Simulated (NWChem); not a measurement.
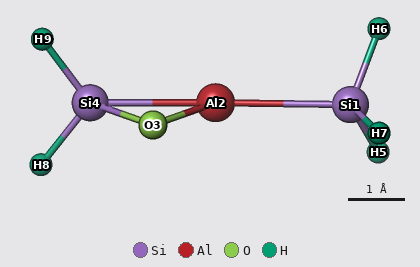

Fig. 1: The input geometry (ball-and-stick view, seen at a tilt; atoms are numbered from 1 in the order of the input). Sticks mark near contacts. Bond lengths as drawn: Al–O 1.74 Å, Al–Si 2.28 to 2.45 Å, H–Si 1.49 Å and O–Si 1.69 Å.

AlSi2H5O: single-point calculation

System: AlSi2H5O, SMILES [SiH3][Al]1[O][SiH2]1.
Method: r2SCAN/x2c-TZVPall-2c, RKS, sfX2C (NWChem 7.3.0).

The geometry comes from this level: PBE0-D4/def2-TZVP.

### Input file
```
start alh5osi2
memory total 2200 mb

geometry units angstrom noautosym nocenter
   zmatrix
     Si
     Al 1 2.450152
     O 2 1.744515 1 129.7168
     Si 3 1.687825 2 83.22528 1 179.88024
     H 1 1.488279 2 109.5644 3 124.23694
     H 1 1.488596 5 108.22216 2 -119.22646
     H 1 1.487482 5 109.04571 6 -118.46243
     H 4 1.489755 3 114.15444 2 117.9645
     H 4 1.489804 8 107.37749 3 -127.59848
   end
end

basis spherical bse
   * library x2c-TZVPall-2c
end

relativistic
   x2c on
end

dft
   xc r2scan
   grid fine
   direct
   noprint "final vectors analysis"
end

esp
   restrain
   range 0.4
   spacing 0.035
   recalculate
end

task dft energy
task esp
```

Command:
```bash
nwchem alh5osi2.nw > alh5osi2.out
```

### The program's output
```
Northwest Computational Chemistry Package (NWChem) 7.3.0
             --------------------------------------------------------

           Job information
           ---------------

    nwchem branch   = 7.3.0
    use scalapack   = T
    input           = alh5osi2.nw
    prefix          = alh5osi2.
    data base       = ./alh5osi2.db
    status          = startup
    nproc           =        1

           Memory information
           ------------------

    heap     =     72089596 doubles =      550.0 Mbytes
    stack    =     72089601 doubles =      550.0 Mbytes
    global   =    144179200 doubles =     1100.0 Mbytes (distinct from heap & stack)
    total    =    288358397 doubles =     2200.0 Mbytes
    verify   = yes
    hardfail = no

           Directory information
           ---------------------

  0 permanent = .
  0 scratch   = .

                                NWChem Input Module
                                -------------------

 Scaling coordinates for geometry "geometry" by  1.889725989
 (inverse scale =  0.529177249)

                             Geometry "geometry" -> ""
                             -------------------------

 Output coordinates in angstroms (scale by  1.889725989 to convert to a.u.)

  No.       Tag          Charge          X              Y              Z
 ---- ---------------- ---------- -------------- -------------- --------------
    1 Si                  14.0000     0.00000000     0.00000000     0.00000000
    2 Al                  13.0000     0.00000000     0.00000000     2.45015200
    3 O                    8.0000     1.34190227     0.00000000     3.56488555
    4 Si                  14.0000     0.11777157     0.00350327     4.72688599
    5 H                    1.0000    -0.78898764    -1.15935152    -0.49837429
    6 H                    1.0000    -0.64328582     1.24797059    -0.49464210
    7 H                    1.0000     1.38134237    -0.08239778    -0.54562493
    8 H                    1.0000     0.11287829    -1.19567573     5.61080666
    9 H                    1.0000     0.11668939     1.20528310     5.60736315

      Atomic Mass
      -----------

      Si                27.976930
      Al                26.981540
      O                 15.994910
      H                  1.007825

 Effective nuclear repulsion energy (a.u.)     235.0134332002

            Nuclear Dipole moment (a.u.)
            ----------------------------
        X                 Y               Z
 ---------------- ---------------- ----------------
    23.7399789596     0.1225948346   257.4316885467

                                Z-matrix (user)
                                --------

 Units are Angstrom for bonds and degrees for angles

      Type          Name      I     J     K     L     M      Value
      ----------- --------  ----- ----- ----- ----- ----- ----------
    1 Stretch                  2     1                       2.45015
    2 Stretch                  3     2                       1.74452
    3 Bend                     3     2     1               129.71680
    4 Stretch                  4     3                       1.68783
    5 Bend                     4     3     2                83.22528
    6 Torsion                  4     3     2     1         179.88024
    7 Stretch                  5     1                       1.48828
    8 Bend                     5     1     2               109.56440
    9 Torsion                  5     1     2     3         124.23694
   10 Stretch                  6     1                       1.48860
   11 Bend                     6     1     5               108.22216
   12 Torsion                  6     1     5     2        -119.22646
   13 Stretch                  7     1                       1.48748
   14 Bend                     7     1     5               109.04571
   15 Torsion                  7     1     5     6        -118.46243
   16 Stretch                  8     4                       1.48976
   17 Bend                     8     4     3               114.15444
   18 Torsion                  8     4     3     2         117.96450
   19 Stretch                  9     4                       1.48980
   20 Bend                     9     4     8               107.37749
   21 Torsion                  9     4     8     3        -127.59848

            XYZ format geometry
            -------------------
     9
 geometry
 Si                    0.00000000     0.00000000     0.00000000
 Al                    0.00000000     0.00000000     2.45015200
 O                     1.34190227     0.00000000     3.56488555
 Si                    0.11777157     0.00350327     4.72688599
 H                    -0.78898764    -1.15935152    -0.49837429
 H                    -0.64328582     1.24797059    -0.49464210
 H                     1.38134237    -0.08239778    -0.54562493
 H                     0.11287829    -1.19567573     5.61080666
 H                     0.11668939     1.20528310     5.60736315

 ==============================================================================
                                internuclear distances
 ------------------------------------------------------------------------------
       center one      |      center two      | atomic units |  angstroms
 ------------------------------------------------------------------------------
    2 Al               |   1 Si               |     4.63012  |     2.45015
    3 O                |   2 Al               |     3.29666  |     1.74452
    4 Si               |   2 Al               |     4.30816  |     2.27978
    4 Si               |   3 O                |     3.18953  |     1.68783
    5 H                |   1 Si               |     2.81244  |     1.48828
    6 H                |   1 Si               |     2.81304  |     1.48860
    7 H                |   1 Si               |     2.81093  |     1.48748
    8 H                |   4 Si               |     2.81523  |     1.48976
    9 H                |   4 Si               |     2.81532  |     1.48980
 ------------------------------------------------------------------------------
                         number of included internuclear distances:          9
 ==============================================================================

 ==============================================================================
                                 internuclear angles
 ------------------------------------------------------------------------------
        center 1       |       center 2       |       center 3       |  degrees
 ------------------------------------------------------------------------------
    2 Al               |   1 Si               |   5 H                |   109.56
    2 Al               |   1 Si               |   6 H                |   109.41
    2 Al               |   1 Si               |   7 H                |   111.52
    5 H                |   1 Si               |   6 H                |   108.22
    5 H                |   1 Si               |   7 H                |   109.05
    6 H                |   1 Si               |   7 H                |   109.02
    1 Si               |   2 Al               |   3 O                |   129.72
    1 Si               |   2 Al               |   4 Si               |   177.04
    2 Al               |   3 O                |   4 Si               |    83.23
    2 Al               |   3 O                |   4 Si               |    83.23
    4 Si               |   3 O                |   2 Al               |    83.23
    2 Al               |   4 Si               |   8 H                |   126.24
    2 Al               |   4 Si               |   9 H                |   126.26
    3 O                |   4 Si               |   8 H                |   114.15
    3 O                |   4 Si               |   9 H                |   114.15
    8 H                |   4 Si               |   9 H                |   107.38
 ------------------------------------------------------------------------------
                            number of included internuclear angles:         16
 ==============================================================================

 Summary of "ao basis" -> "" (spherical)
 ------------------------------------------------------------------------------
       Tag                 Description            Shells   Functions and Types
 ---------------- ------------------------------  ------  ---------------------
 *                       x2c-TZVPall-2c               on all atoms

                                 NWChem DFT Module
                                 -----------------

                      Basis "ao basis" -> "ao basis" (spherical)
                      -----
  [basis functions not shown]

 Summary of "ao basis" -> "ao basis" (spherical)
 ------------------------------------------------------------------------------
       Tag                 Description            Shells   Functions and Types
 ---------------- ------------------------------  ------  ---------------------
 Si                      x2c-TZVPall-2c             14       40   5s6p2d1f
 Al                      x2c-TZVPall-2c             14       40   5s6p2d1f
 O                       x2c-TZVPall-2c             11       31   5s3p2d1f
 H                       x2c-TZVPall-2c              4        6   3s1p

 Summary of "ao basis" -> "ao basis" (spherical)
 ------------------------------------------------------------------------------
       Tag                 Description            Shells   Functions and Types
 ---------------- ------------------------------  ------  ---------------------
 Si                      x2c-TZVPall-2c             14       40   5s6p2d1f
 Al                      x2c-TZVPall-2c             14       40   5s6p2d1f
 O                       x2c-TZVPall-2c             11       31   5s3p2d1f
 H                       x2c-TZVPall-2c              4        6   3s1p

  Caching 1-el integrals

            General Information
            -------------------
          SCF calculation type: DFT
          Wavefunction type:  closed shell.
          No. of atoms     :     9
          No. of electrons :    54
           Alpha electrons :    27
            Beta electrons :    27
          Charge           :     0
          Spin multiplicity:     1
          Use of symmetry is: off; symmetry adaption is: off
          Maximum number of iterations:  50
          This is a Direct SCF calculation.
          AO basis - number of functions:   181
                     number of shells:    73
          Convergence on energy requested:  1.00D-06
          Convergence on density requested:  1.00D-05
          Convergence on gradient requested:  5.00D-04

              XC Information
              --------------
                      r^2SCAN Method XC Functional
               r^2SCAN metaGGA Exchange Functional  1.000
                     r^2SCAN Correlation Potential  1.000

             Grid Information
             ----------------
          Grid used for XC integration:  fine
          Radial quadrature: Mura-Knowles
          Angular quadrature: Lebedev.
          Tag              B.-S. Rad. Rad. Pts. Rad. Cut. Ang. Pts.
          ---              ---------- --------- --------- ---------
          Si                  1.10      123          14.0       770
          Al                  1.25      123          11.0       770
          O                   0.60       70          12.0       590
          H                   0.35       60          15.0       590
          Grid pruning is: on
          Number of quadrature shells:   739
          Spatial weights used:  Erf1

          Convergence Information
          -----------------------
          Convergence aids based upon iterative change in
          total energy or number of iterations.
          Levelshifting, if invoked, occurs when the
          HOMO/LUMO gap drops below (HL_TOL):  1.00D-02
          DIIS, if invoked, will attempt to extrapolate
          using up to (NFOCK): 10 stored Fock matrices.

                    Damping( 0%)  Levelshifting(0.5)       DIIS
                  --------------- ------------------- ---------------
          dE  on:    start            ASAP                start
          dE off:    2 iters         50 iters            50 iters

      Screening Tolerance Information
      -------------------------------
          Density screening/tol_rho:  1.00D-10
          AO Gaussian exp screening on grid/accAOfunc:  14
          CD Gaussian exp screening on grid/accCDfunc:  20
          XC Gaussian exp screening on grid/accXCfunc:  20
          Schwarz screening/accCoul:  1.00D-08

 dft: using X2C

      Superposition of Atomic Density Guess
      -------------------------------------

 Sum of atomic energies:        -896.59698281
 allocating g_x2c                  181
 calling calc_x2c_1e_scalar
 entering x2c_1e_scalar
 x2c_1e_scalar: nu, nc =                  275                  181
 x2c INFO: the operator will be calculated in an
  uncontracted auxiliary basis
 x2c_1e_scalar: T,V,S done
 x2c_1e_scalar: u2c mem done
 x2c_1e_scalar: u2c done
 x2c_1e_scalar: dens c2u start
 x2c_1e_scalar: dens c2u step1
 x2c_1e_scalar: dens c2u done
 g_densu, g_dens(1) =                  -998                 -993
 x2c_1e_scalar: debug S:
 x2c_1e_scalar: tr(P * S) :    0.5400000E+02
 x2c_1e_scalar: debug T:
 x2c_1e_scalar: tr(P * T) :    0.9078296E+03
 x2c_1e_scalar: debug V:
 x2c_1e_scalar: tr(P * V) :   -0.2619078E+04
 x2c_1e_scalar: 1e energy :   -0.1711248E+04
 x2c_1e_scalar: calculating analytic p.Vp integrals
 x2c_1e_scalar: skipping numerical W integrals
 calling ga_pdsygv replacement sequence of routines
 calling ga_solve
 info from ga_solve:                    1
 largest element in A'X'-B':    5.6843418860808015E-014
 x2c_1e_scalar: u2c trafo of result
 leaving x2c_1e_scalar

 WARNING : Found     9 linear dependencies
 S eigenvalue threshold:     1.00000E-05
 Smallest S eigenvalue :     3.21357E-07
 Largest  S eigenvalue :     5.80224E-06

 !! The overlap matrix has   9 vectors deemed linearly dependent with
    eigenvalues:
 3.21D-07 3.27D-07 3.28D-07 5.77D-06 5.79D-06 5.80D-06 5.80D-06 5.80D-06
 5.80D-06

      Superposition of Atomic Density Guess
      -------------------------------------

 Sum of atomic energies:        -896.59698281

      Non-variational initial energy
      ------------------------------

 Total energy =    -897.704342
 1-e energy   =   -1711.248372
 2-e energy   =     578.530597
 HOMO         =      -0.228373
 LUMO         =      -0.025715

   Time after variat. SCF:      7.0
   Time prior to 1st pass:      7.0

 Grid_pts file          = ./alh5osi2.gridpts.0
 Record size in doubles =  12289        No. of grid_pts per rec  =   3070
 Max. records in memory =    205        Max. recs in file   = *********

 Grid integrated density:      53.651575392857
 Requested integration accuracy:   0.10E-06

           Memory utilization after 1st SCF pass:
           Heap Space remaining (MW):       36.00            36001580
          Stack Space remaining (MW):       72.09            72088428

   convergence    iter        energy       DeltaE   RMS-Dens  Diis-err    time
 ---------------- ----- ----------------- --------- --------- ---------  ------
 d= 0,ls=0.0,diis     1   -899.4439732279 -1.13D+03  6.72D-01  1.25D+01    16.5
 d= 0,ls=0.0,diis     2   -897.3864437592  2.06D+00  4.44D-01  2.34D+01    26.8
 d= 0,ls=0.0,diis     3   -900.2465502083 -2.86D+00  1.85D-01  9.14D+00    36.6
 d= 0,ls=0.0,diis     4   -901.2421636065 -9.96D-01  4.51D-02  3.22D-01    46.0
 d= 0,ls=0.0,diis     5   -901.2652312220 -2.31D-02  5.34D-03  2.30D-01    55.3
  Resetting Diis
 d= 0,ls=0.0,diis     6   -901.3021939363 -3.70D-02  2.92D-03  8.53D-02    64.9
 d= 0,ls=0.0,diis     7   -901.3140231108 -1.18D-02  3.62D-03  1.25D-02    74.4
 d= 0,ls=0.0,diis     8   -901.3163284556 -2.31D-03  6.35D-04  3.29D-03    83.9
 d= 0,ls=0.0,diis     9   -901.3159894871  3.39D-04  3.42D-04  6.37D-03    93.6
 d= 0,ls=0.0,diis    10   -901.3167757892 -7.86D-04  8.40D-05  4.44D-04   103.2
 d= 0,ls=0.0,diis    11   -901.3168230233 -4.72D-05  3.69D-05  2.00D-05   113.1
 d= 0,ls=0.0,diis    12   -901.3168273242 -4.30D-06  6.26D-06  1.38D-06   123.0
 d= 0,ls=0.0,diis    13   -901.3168275071 -1.83D-07  1.50D-06  3.41D-07   132.7

         Total DFT energy =     -901.316827507083
      One electron energy =    -1717.474858559706
           Coulomb energy =      652.263259088057
    Exchange-Corr. energy =      -71.118661235642
 Nuclear repulsion energy =      235.013433200208

 Numeric. integr. density =       53.999999867728

     Total iterative time =    125.7s

 center of mass
 --------------
 x =   0.45327729 y =   0.00207137 z =   4.81890792

 moments of inertia (a.u.)
 ------------------
        1372.380823821643           0.042826611020        -106.240297457628
           0.042826611020        1445.109422884617          -0.815309009047
        -106.240297457628          -0.815309009047         114.411448095067

     Multipole analysis of the density
     ---------------------------------

     L   x y z        total         alpha         beta         nuclear
     -   - - -        -----         -----         ----         -------
     0   0 0 0     -0.000000    -27.000000    -27.000000     54.000000

     1   1 0 0     -0.435138    -12.087559    -12.087559     23.739979
     1   0 1 0     -0.002110     -0.062352     -0.062352      0.122595
     1   0 0 1     -0.564281   -128.997985   -128.997985    257.431689

     2   2 0 0    -37.791858    -50.268762    -50.268762     62.745665
     2   1 1 0      0.003565     -0.015264     -0.015264      0.034092
     2   1 0 1     -2.967293    -85.955198    -85.955198    168.943103
     2   0 2 0    -33.751595    -27.215520    -27.215520     20.679446
     2   0 1 1     -0.008437     -0.516735     -0.516735      1.025034
     2   0 0 2    -41.547299  -1013.944125  -1013.944125   1986.340951

 Task  times  cpu:      132.7s     wall:      132.7s

                                NWChem Input Module
                                -------------------

                     NWChem Electrostatic Potential Fit Module
                     -----------------------------------------

 Atom parameters

 Number of atoms is                                    9
 Number of basis functions is                        181

 Grid parameters

 Maximum number of grid points is                  17812
 Number of grid points is                          17811
 Grid range                                     0.400000 nm
 Grid spacing                                   0.035000 nm
 Probe radius                                   0.070000 nm
 Atom radius factor                             1.000000

 Restraint parameters

 Hyperbolic restraint to zero charge
    with scaling                 0.001000
         tightness               0.100000
         maximum iterations     25
         tolerance               0.000100

 Atomic radii

    1    0.100000
    8    0.136000
   13    0.195000
   14    0.187000
 FASTESP  F
  using M.O. file = ./alh5osi2.movecs

    Atom              Coordinates                           Charge

                                                  ESP         RESP        RESP2
                                                                         constr

    1 Si    0.000000    0.000000    0.000000    0.399531    0.396923    0.396923
    2 Al    0.000000    0.000000    0.245015    0.221504    0.221753    0.221753
    3 O     0.134190    0.000000    0.356489   -0.224533   -0.224520   -0.224520
    4 Si    0.011777    0.000350    0.472689   -0.133266   -0.132501   -0.132501
    5 H    -0.078899   -0.115935   -0.049837   -0.117564   -0.116838   -0.116838
    6 H    -0.064329    0.124797   -0.049464   -0.116445   -0.115719   -0.115719
    7 H     0.138134   -0.008240   -0.054562   -0.104908   -0.104170   -0.104170
    8 H     0.011288   -0.119568    0.561081    0.037648    0.037342    0.037342
    9 H     0.011669    0.120528    0.560736    0.038033    0.037730    0.037730
                                            ------------------------------------
                                               -0.000000    0.000000    0.000000

 Dipole moment                                  0.768729    0.769066    0.769066

 Quadrupole moment Qxx                          1.105022    1.112553    1.112553
                   Qyy                          5.080413    5.077807    5.077807
                   Qzz                         -6.185435   -6.190360   -6.190360

 RMS deviation kJ/mol                           0.123200    0.123200    0.123200

 RRMS %                                        57.893122   57.893320   57.893320

 Task  times  cpu:       19.6s     wall:       19.6s
 Total times  cpu:      152.3s     wall:      152.3s
```

### Summary

- outcome: converged
- total energy: −901.316828 hartree
- basis functions: 181
- dipole moment: 1.81 D
- hardware: 1 thread of Intel Xeon (Sapphire Rapids), 16 GiB of memory available, shared host
- wall time: 2.6 min
- peak memory: 0.15 GiB

### Notes

Further notes kept with the run: near-linear dependence in the basis.
